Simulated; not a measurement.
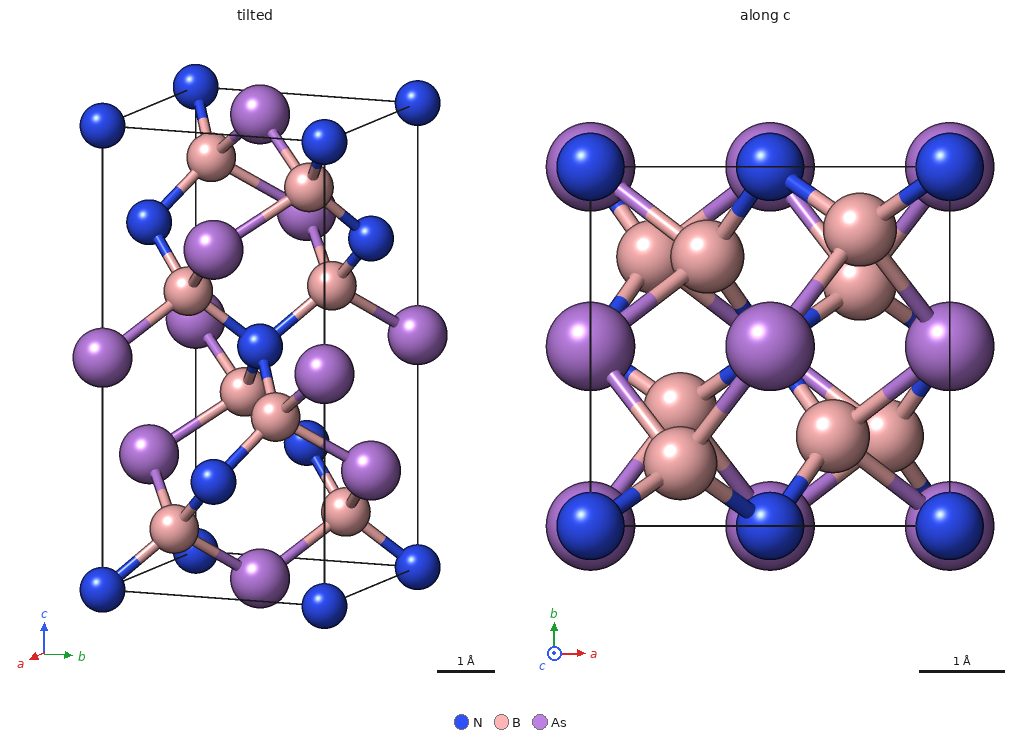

Shown here is a ball-and-stick view of the crystal, taken slightly off an axis and along the c axis. The conventional unit cell is outlined; an atom on or near a face, edge or corner is repeated at each equivalent position.

B₂AsN, chalcopyrite, space group I-42d (No. 122), a = 4.242 Å, b = 4.242 Å, c = 8.307 Å, α = 90.00°, β = 90.00°, γ = 90.00°. Starting structure: a structure type filled with these elements by a generator (whether the compound takes this form wasn't checked). Earlier steps of the study, as a rule a relaxation of our own, may have changed the cell and positions, so they can lie some per cent off the listed ones. A calculation with the program used it as input.

This one geometry was computed with an electronic-structure code (DFT, plane waves, PAW) at five levels of theory: PBE, PBE with spin-orbit coupling, HSE06, r2SCAN and PBE0. It was relaxed beforehand with r2SCAN.

Which level gives the highest pressure at this volume, and what does that say about its equilibrium volume?

Highest: PBE (2.3 GPa) and PBE with spin-orbit coupling (2.3 GPa), which points to the largest equilibrium volume. Lowest, with the smallest volume: HSE06 (-2.9 GPa) and PBE0 (-2.9 GPa). Levels within 0.5 GPa of each other can't be told apart.

How does the band gap change with the level of theory?

PBE with spin-orbit coupling: a gap of 2.03 eV, indirect; PBE: a gap of 2.08 eV, indirect; r2SCAN: a gap of 2.41 eV, indirect; HSE06: a gap of 2.97 eV, indirect; PBE0: a gap of 3.68 eV, indirect.

Collect the results in a table.

| level | cutoff (eV) | k-mesh of the run's cell | gap (eV) | pressure (GPa) |
| --- | --- | --- | --- | --- |
| PBE | 420 | 8×8×8 | 2.08 | 2.3 |
| PBE with spin-orbit coupling | 420 | 8×8×8 | 2.03 | 2.3 |
| HSE06 | 420 | 6×6×6 | 2.97 | -2.9 |
| r2SCAN | 500 | 8×8×8 | 2.41 | 0.0 |
| PBE0 | 420 | 6×6×6 | 3.68 | -2.9 |

Gaps are taken on the k-mesh, the band path or extra points of each run.

Timing: 5 timed runs behind this (inputs of 8 atoms) needed 6.2 s to 2.1 min of wall time each (median 24 s), on 4 threads of Arm Neoverse V2. Among them: PBE band structure, 6.2 s; r2SCAN single point, 8.6 s; HSE06 single point, 2.1 min; PBE0 single point, 2.1 min. Launch command: `dft run input.yaml --threads 4 --pin off --max-ram 6451MiB --backend cpu --events-out ev --progress --plain --runs-dir out`. Each time covers all that its run computed. The hosts were shared, so the times are rough. The program was a development build.
